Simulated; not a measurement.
# C3H6BN: geometry optimisation

Aim: relax C3H6BN at this level.

Method: RKS PBE0-D4/def2-SVP; program: unnamed code.

## (1) The system as given

11 atoms, charge 0, spin multiplicity 1.

Atoms are counted from 1 here; the program's logs count them from 0.

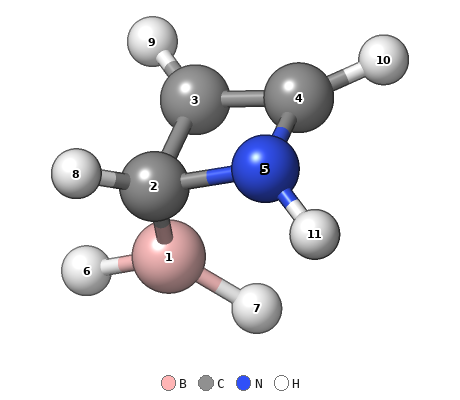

Start geometry, drawn with boron pink, carbon grey, nitrogen blue, hydrogen white; atoms are numbered from 1 in the order of the file.

Geometry (Å):

| atom | x (Å) | y (Å) | z (Å) |
| --- | --- | --- | --- |
| B1 | -1.1198 | 0.7371 | -0.1579 |
| C2 | -0.5578 | -0.6446 | 0.3210 |
| C3 | 0.4722 | 0.3740 | 0.8031 |
| C4 | 1.3375 | -0.1407 | -0.1710 |
| N5 | 0.5034 | -1.1406 | -0.5928 |
| H6 | -1.9245 | 1.3256 | 0.5436 |
| H7 | -0.8883 | 1.1155 | -1.2929 |
| H8 | -1.0325 | -1.3695 | 1.0040 |
| H9 | 0.6093 | 0.9392 | 1.7308 |
| H10 | 2.3300 | 0.1073 | -0.5823 |
| H11 | 0.3359 | -1.3602 | -1.5851 |

## (2) Relaxation

The input, input.yaml:

```yaml
crystal:
  periodic: [false, false, false]
  atoms:
    - { symbol: B, position_ang: [-1.11983, 0.737146, -0.157861] }
    - { symbol: C, position_ang: [-0.557817, -0.644574, 0.320972] }
    - { symbol: C, position_ang: [0.472202, 0.37401, 0.803083] }
    - { symbol: C, position_ang: [1.337458, -0.140678, -0.170993] }
    - { symbol: "N", position_ang: [0.503412, -1.140584, -0.592808] }
    - { symbol: H, position_ang: [-1.924545, 1.325552, 0.543591] }
    - { symbol: H, position_ang: [-0.88828, 1.115491, -1.292871] }
    - { symbol: H, position_ang: [-1.032451, -1.369516, 1.003996] }
    - { symbol: H, position_ang: [0.609311, 0.939198, 1.730769] }
    - { symbol: H, position_ang: [2.330007, 0.107259, -0.582311] }
    - { symbol: H, position_ang: [0.335933, -1.360204, -1.585068] }
basis:
  gaussian: { orbitals: def2-SVP }
hamiltonian:
  xc: pbe0
  dispersion: d4
output:
  forces: true
relax:
  f_tol: 0.003
  max_steps: 120
```

Run with:

```
> dft run input.yaml --threads 1 --pin off --max-ram 2560MiB --backend cpu --events-out ev --progress --plain --runs-dir out
```

Log:

```text
Warning: RAYON_NUM_THREADS=1 ignored (pool sized by the plan → 1); use --threads N
The last accepted step is kept in <dir> (removed where the run ends without a failure and the disk answers)
Engine: dft, aarch64-unknown-linux-gnu
Functional definition: PBE0
  parameter a = 0.25
  parameter kappa = 0.804
  parameter beta = 0.06672455060314922
  exchange = (1 - a)*pbe_x(kappa = kappa, mu = beta*pi^2/3) + a*exact_x
  correlation = pbe_c(beta = beta)
1157 factors; integrals over basis functions are off by at most 4.8e-4 eV
mean field evaluation 1: about -5357.3350 eV, gradient 4.3e1 eV
mean field evaluation 2: about -5355.1280 eV, gradient 5.3e1 eV
mean field evaluation 4: about -5362.1259 eV, gradient 3.4e0 eV
mean field evaluation 8: about -5362.2022 eV, gradient 6.4e-2 eV
mean field evaluation 16: about -5362.2023 eV, gradient 6.7e-5 eV
mean field -5362.20225277 eV, -197.0572981579 hartree, gradient 6.7e-5 eV, S^2 0.000000; 0 other end points of the search recorded, 0 dependent functions left out
the calculation of the forces begins
reference -5362.20227994 eV, -197.0572991564 hartree; 18, 18 occupied and 82, 82 virtual orbitals, 1157 factors
relax step   1: F+E_penalty+E_count = -5362.37869430 eV  Δ(F+E_penalty+E_count) = +0.000e0 eV  max|allowed force component| = 5.429e-1 eV/Å  Δτ_max = 0.0000 Å  (26 SCF iters, accepted)
these checks for a lower state are left out or cut short: starts, cluster_reference, orbital_swaps, neighbouring_geometries, increment
1157 factors; integrals over basis functions are off by at most 4.6e-4 eV
mean field -5362.22049720 eV, -197.0579686286 hartree, gradient 1.0e-5 eV, S^2 0.000000; 0 other end points of the search recorded, 0 dependent functions left out
the calculation of the forces begins
reference -5362.22052427 eV, -197.0579696235 hartree; 18, 18 occupied and 82, 82 virtual orbitals, 1157 factors
relax step   2: F+E_penalty+E_count = -5362.39709182 eV  Δ(F+E_penalty+E_count) = -1.840e-2 eV  max|allowed force component| = 1.894e-1 eV/Å  Δτ_max = 0.0164 Å  (32 SCF iters, accepted)
these checks for a lower state are left out or cut short: starts, cluster_reference, orbital_swaps, neighbouring_geometries, increment
1157 factors; integrals over basis functions are off by at most 4.5e-4 eV
mean field -5362.22250208 eV, -197.0580423065 hartree, gradient 1.0e-5 eV, S^2 0.000000; 0 other end points of the search recorded, 0 dependent functions left out
the calculation of the forces begins
reference -5362.22252907 eV, -197.0580432984 hartree; 18, 18 occupied and 82, 82 virtual orbitals, 1157 factors
relax step   3: F+E_penalty+E_count = -5362.39907966 eV  Δ(F+E_penalty+E_count) = -1.988e-3 eV  max|allowed force component| = 9.484e-2 eV/Å  Δτ_max = 0.0184 Å  (31 SCF iters, accepted)
these checks for a lower state are left out or cut short: starts, cluster_reference, orbital_swaps, neighbouring_geometries, increment
1157 factors; integrals over basis functions are off by at most 4.5e-4 eV
mean field evaluation 32: about -5362.2220 eV, gradient 5.8e-1 eV
mean field -5362.22305524 eV, -197.0580626346 hartree, gradient 1.3e-5 eV, S^2 0.000000; 0 other end points of the search recorded, 0 dependent functions left out
the calculation of the forces begins
reference -5362.22308224 eV, -197.0580636270 hartree; 18, 18 occupied and 82, 82 virtual orbitals, 1157 factors
relax step   4: F+E_penalty+E_count = -5362.39962212 eV  Δ(F+E_penalty+E_count) = -5.425e-4 eV  max|allowed force component| = 2.412e-2 eV/Å  Δτ_max = 0.0093 Å  (25 SCF iters, accepted)
these checks for a lower state are left out or cut short: starts, cluster_reference, orbital_swaps, neighbouring_geometries, increment
1157 factors; integrals over basis functions are off by at most 4.5e-4 eV
mean field -5362.22315773 eV, -197.0580664011 hartree, gradient 1.5e-5 eV, S^2 0.000000; 0 other end points of the search recorded, 0 dependent functions left out
the calculation of the forces begins
reference -5362.22318473 eV, -197.0580673936 hartree; 18, 18 occupied and 82, 82 virtual orbitals, 1157 factors
relax step   5: F+E_penalty+E_count = -5362.39971535 eV  Δ(F+E_penalty+E_count) = -9.323e-5 eV  max|allowed force component| = 2.527e-2 eV/Å  Δτ_max = 0.0021 Å  (25 SCF iters, accepted)
these checks for a lower state are left out or cut short: starts, cluster_reference, orbital_swaps, neighbouring_geometries, increment
1157 factors; integrals over basis functions are off by at most 4.5e-4 eV
mean field -5362.22331087 eV, -197.0580720289 hartree, gradient 2.4e-5 eV, S^2 0.000000; 0 other end points of the search recorded, 0 dependent functions left out
the calculation of the forces begins
reference -5362.22333787 eV, -197.0580730214 hartree; 18, 18 occupied and 82, 82 virtual orbitals, 1157 factors
relax step   6: F+E_penalty+E_count = -5362.39983807 eV  Δ(F+E_penalty+E_count) = -1.227e-4 eV  max|allowed force component| = 1.620e-2 eV/Å  Δτ_max = 0.0054 Å  (25 SCF iters, accepted)
these checks for a lower state are left out or cut short: starts, cluster_reference, orbital_swaps, neighbouring_geometries, increment
1157 factors; integrals over basis functions are off by at most 4.5e-4 eV
mean field -5362.22334635 eV, -197.0580733328 hartree, gradient 2.6e-5 eV, S^2 0.000000; 0 other end points of the search recorded, 0 dependent functions left out
the calculation of the forces begins
reference -5362.22337335 eV, -197.0580743251 hartree; 18, 18 occupied and 82, 82 virtual orbitals, 1157 factors
relax step   7: F+E_penalty+E_count = -5362.39986494 eV  Δ(F+E_penalty+E_count) = -2.687e-5 eV  max|allowed force component| = 1.189e-2 eV/Å  Δτ_max = 0.0026 Å  (24 SCF iters, accepted)
these checks for a lower state are left out or cut short: starts, cluster_reference, orbital_swaps, neighbouring_geometries, increment
1157 factors; integrals over basis functions are off by at most 4.5e-4 eV
mean field -5362.22337702 eV, -197.0580744601 hartree, gradient 9.4e-6 eV, S^2 0.000000; 0 other end points of the search recorded, 0 dependent functions left out
the calculation of the forces begins
reference -5362.22340403 eV, -197.0580754524 hartree; 18, 18 occupied and 82, 82 virtual orbitals, 1157 factors
relax step   8: F+E_penalty+E_count = -5362.39986945 eV  Δ(F+E_penalty+E_count) = -4.512e-6 eV  max|allowed force component| = 1.720e-2 eV/Å  Δτ_max = 0.0025 Å  (24 SCF iters, accepted)
these checks for a lower state are left out or cut short: starts, cluster_reference, orbital_swaps, neighbouring_geometries, increment
1157 factors; integrals over basis functions are off by at most 4.5e-4 eV
mean field evaluation 64: about -5362.2234 eV, gradient 6.6e-5 eV
mean field -5362.22338085 eV, -197.0580746006 hartree, gradient 6.6e-5 eV, S^2 0.000000; 0 other end points of the search recorded, 0 dependent functions left out
the calculation of the forces begins
reference -5362.22340785 eV, -197.0580755928 hartree; 18, 18 occupied and 82, 82 virtual orbitals, 1157 factors
relax step   9: F+E_penalty+E_count = -5362.39988479 eV  Δ(F+E_penalty+E_count) = -1.534e-5 eV  max|allowed force component| = 9.133e-3 eV/Å  Δτ_max = 0.0009 Å  (20 SCF iters, accepted)
these checks for a lower state are left out or cut short: starts, cluster_reference, orbital_swaps, neighbouring_geometries, increment
1157 factors; integrals over basis functions are off by at most 4.5e-4 eV
mean field -5362.22338417 eV, -197.0580747228 hartree, gradient 2.3e-5 eV, S^2 0.000000; 0 other end points of the search recorded, 0 dependent functions left out
the calculation of the forces begins
reference -5362.22341117 eV, -197.0580757151 hartree; 18, 18 occupied and 82, 82 virtual orbitals, 1157 factors
relax step  10: F+E_penalty+E_count = -5362.39988972 eV  Δ(F+E_penalty+E_count) = -4.932e-6 eV  max|allowed force component| = 4.940e-3 eV/Å  Δτ_max = 0.0006 Å  (21 SCF iters, accepted)
these checks for a lower state are left out or cut short: starts, cluster_reference, orbital_swaps, neighbouring_geometries, increment
1157 factors; integrals over basis functions are off by at most 4.5e-4 eV
mean field -5362.22338930 eV, -197.0580749111 hartree, gradient 3.6e-5 eV, S^2 0.000000; 0 other end points of the search recorded, 0 dependent functions left out
the calculation of the forces begins
reference -5362.22341630 eV, -197.0580759034 hartree; 18, 18 occupied and 82, 82 virtual orbitals, 1157 factors
relax step  11: F+E_penalty+E_count = -5362.39989331 eV  Δ(F+E_penalty+E_count) = -3.593e-6 eV  max|allowed force component| = 2.371e-3 eV/Å  Δτ_max = 0.0014 Å  (21 SCF iters, accepted)
1157 factors; integrals over basis functions are off by at most 4.5e-4 eV
mean field -5362.22338930 eV, -197.0580749111 hartree, gradient 3.6e-5 eV, S^2 0.000000; 1 other end points of the search recorded, 0 dependent functions left out
the calculation of the forces begins
reference -5362.22341630 eV, -197.0580759034 hartree; 18, 18 occupied and 82, 82 virtual orbitals, 1157 factors
Total energy: -5362.39992031 eV, -197.0645623063 hartree
Atom 0 at    -1.125091     0.725633    -0.161673 Å, force    -0.001762     0.000430     0.000093 eV/Å
Atom 1 at    -0.553786    -0.638261     0.315989 Å, force     0.000975    -0.001407    -0.001154 eV/Å
Atom 2 at     0.480799     0.364223     0.803712 Å, force     0.000572    -0.000578     0.000935 eV/Å
Atom 3 at     1.328605    -0.141756    -0.167460 Å, force    -0.000600     0.000306    -0.001546 eV/Å
Atom 4 at     0.496502    -1.129351    -0.592453 Å, force    -0.000251    -0.000598     0.002371 eV/Å
Atom 5 at    -1.919213     1.314810     0.537983 Å, force     0.000096     0.000429    -0.000138 eV/Å
Atom 6 at    -0.887933     1.105970    -1.286522 Å, force     0.000525     0.000308    -0.000358 eV/Å
Atom 7 at    -1.019912    -1.357808     0.997470 Å, force    -0.000109     0.000168     0.000150 eV/Å
Atom 8 at     0.615947     0.941537     1.714825 Å, force     0.000277     0.000205     0.000049 eV/Å
Atom 9 at     2.320069     0.096698    -0.564977 Å, force     0.000174     0.000225     0.000177 eV/Å
Atom 10 at     0.329414    -1.338595    -1.576394 Å, force     0.000101     0.000512    -0.000578 eV/Å
Dipole moment:     0.401248    -0.269998    -0.111289 e Å
```

Wall time 42 s (1 thread of Arm Neoverse V2, shared host); peak memory 0.2 GiB.

Energy and force along the way:

| step | energy from step 1 (eV) | largest force component (eV/Å) |
| --- | --- | --- |
| 1 | 0.0000 | 0.5429 |
| 2 | -0.0184 | 0.1894 |
| 3 | -0.0204 | 0.0948 |
| 4 | -0.0209 | 0.0241 |
| 5 | -0.0210 | 0.0253 |
| 6 | -0.0211 | 0.0162 |
| 7 | -0.0212 | 0.0119 |
| 8 | -0.0212 | 0.0172 |
| 9 | -0.0212 | 0.0091 |
| 10 | -0.0212 | 0.0049 |
| 11 | -0.0212 | 0.0024 |

Bonds that changed most:

| bond | before (Å) | after (Å) | change (Å) |
| --- | --- | --- | --- |
| C3–C4 | 1.401 | 1.385 | -0.016 |
| C2–N5 | 1.486 | 1.473 | -0.013 |
| B1–C2 | 1.567 | 1.554 | -0.013 |
| N5–H11 | 1.030 | 1.020 | -0.010 |
| C4–N5 | 1.369 | 1.360 | -0.009 |
| C4–H10 | 1.103 | 1.094 | -0.008 |
| C2–H8 | 1.103 | 1.095 | -0.008 |
| C3–H9 | 1.095 | 1.087 | -0.008 |

## (3) Summary of results

| quantity | value |
| --- | --- |
| energy gained | 0.0212 eV |
| root mean square move | 0.016 Å |
| dipole moment | 2.38 D |

Bond lengths: B1–C2 1.554 Å, B1–H6 1.211 Å, B1–H7 1.211 Å, C2–C3 1.521 Å, C2–N5 1.473 Å, C2–H8 1.095 Å, C3–C4 1.385 Å, C3–H9 1.087 Å, C4–N5 1.360 Å, C4–H10 1.094 Å, N5–H11 1.020 Å. Angles: C2–B1–H6 119.4°, C2–B1–H7 119.3°, H6–B1–H7 120.8°, B1–C2–C3 76.7°, B1–C2–N5 111.4°, B1–C2–H8 127.7°, C3–C2–N5 86.1°, C3–C2–H8 121.5°, N5–C2–H8 117.9°, C2–C3–C4 87.2°, C2–C3–H9 134.7°, C4–C3–H9 134.9°, C3–C4–N5 96.3°, C3–C4–H10 136.9°, N5–C4–H10 126.8°, C2–N5–C4 90.1°, C2–N5–H11 123.1°, C4–N5–H11 123.4°. No frequencies were computed here.
